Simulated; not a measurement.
## Electronic structure of ClH5N3Ta in real space

The calculation's input:

```
crystal:
  periodic: [false, false, false]
  atoms:
    - {symbol: N, position_ang: [-1.305841, 0.311954, -1.263154]}
    - {symbol: Ta, position_ang: [0.192595, 0.284877, -0.337903]}
    - {symbol: N, position_ang: [0.731070, -1.616514, -0.254474]}
    - {symbol: N, position_ang: [-0.271575, 1.003070, 1.445624]}
    - {symbol: Cl, position_ang: [1.911230, 1.557434, -1.285161]}
    - {symbol: H, position_ang: [-2.090701, 0.414661, -1.884221]}
    - {symbol: H, position_ang: [0.234460, -2.385367, -0.676398]}
    - {symbol: H, position_ang: [1.504467, -1.964055, 0.295871]}
    - {symbol: H, position_ang: [-1.184491, 1.321973, 1.729634]}
    - {symbol: H, position_ang: [0.361987, 1.020868, 2.233083]}
basis:
  gaussian: {orbitals: def2-TZVPP}
hamiltonian: {xc: pbe0, dispersion: d4}
output: {orbitals: {seedname: orbitals}}
```

Launched as:

```sh
dft run in.yaml --threads 4 --pin off --events-out ev --progress --plain --max-ram 10444MiB
```

Geometry: PBE0-D4/def2-TZVP; core potentials replace the inner electrons of Ta.

Theory: RKS PBE0-D4/def2-TZVPP.

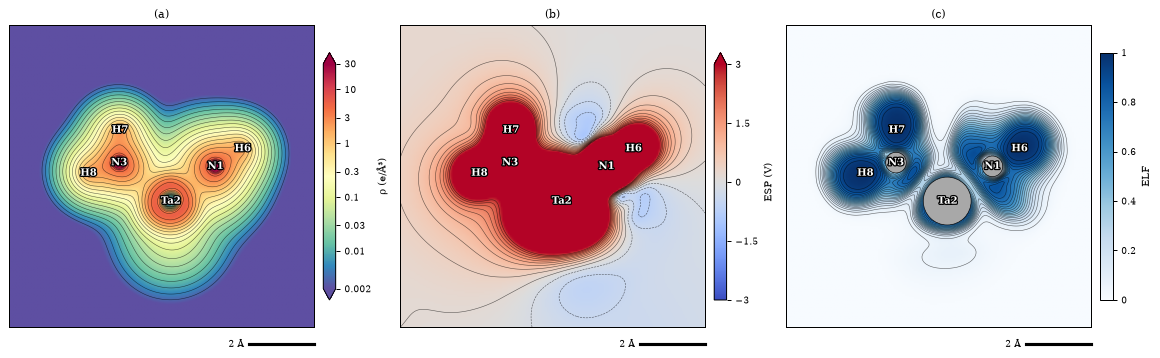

Figure 1. (a) electron density; (b) molecular electrostatic potential; (c) ELF on the plane of atoms N1, Ta2 and N3. Grey discs cover the atomic cores in the ELF map.

### Describe what can be read from this map.

- The section cuts through N, Ta and H sites.
- Ta–N (1.76 Å): ρ is about 1.5 e/Å³ halfway; the ELF peaks at about 0.75 in the valence shell of N, 0.6 Å from its nucleus, and drops to about 0.35 between the two atoms.
- N–H (1.01 Å): ρ is about 2.9 e/Å³ halfway; the ELF climbs to about 1 towards the hydrogen, as it does in any bond to H; a covalent bond by its length.
- Ta–N (1.98 Å): ρ at the midpoint is about 0.97 e/Å³; the ELF peaks at about 0.90 in the valence shell of N, 0.6 Å from its nucleus, and is about 0.30 at the midpoint.
- In this plane, outside the dense part of the molecule, the potential is most negative (−1.0 V) near N1.

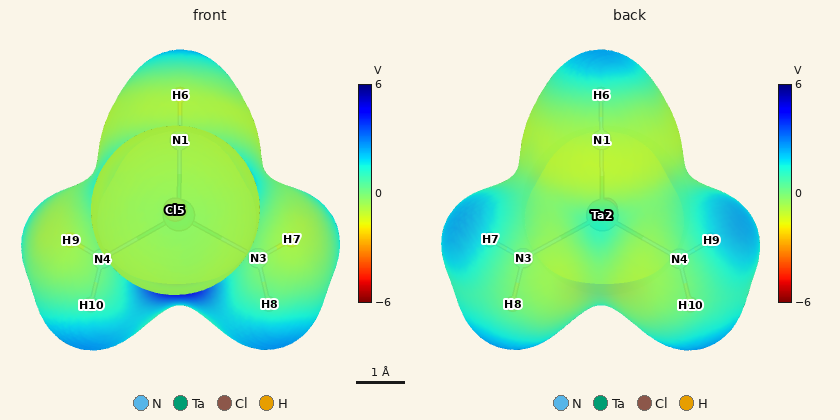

Figure 2. The electrostatic potential painted on the density surface at 0.004 e/bohr³, seen from the front and from behind; red is negative and blue positive.

### Describe the electrostatic potential map.

The most negative region (about −1.1 V) lies over N1, the most positive (about +4.9 V) over Ta2. N1 is a likely acceptor of a hydrogen bond.

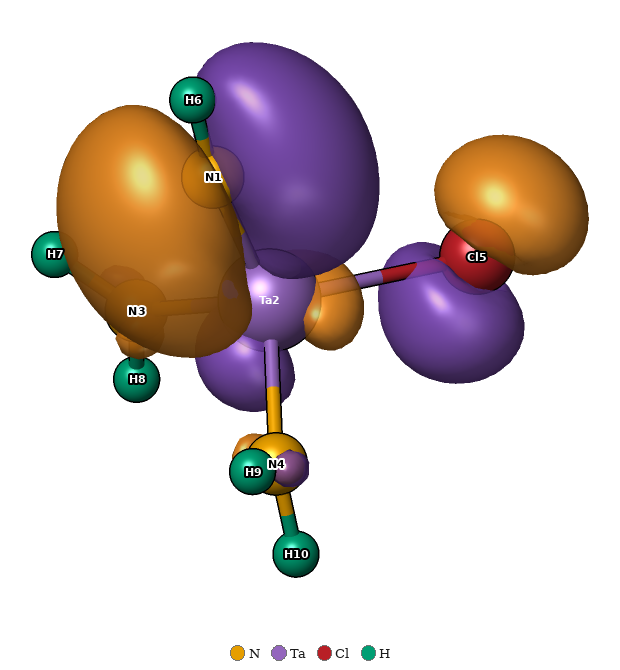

Figure 3. The HOMO−1 at ±0.1 Å⁻³ᐟ² (orange and purple are the two phases), seen at an oblique angle.

### What is the character of this orbital?

By Hirshfeld shares it lies mainly on N1 (about 55 %), Ta2 (about 20 %) and Cl5 (about 15 %). Its energy is −7.72 eV.

A run of the PBE0-D4/def2-TZVPP single point behind this (10 atoms in its input) took 2.6 s on 4 threads of Intel Xeon Platinum 8488C. The host was shared with other jobs. The program was a development build.
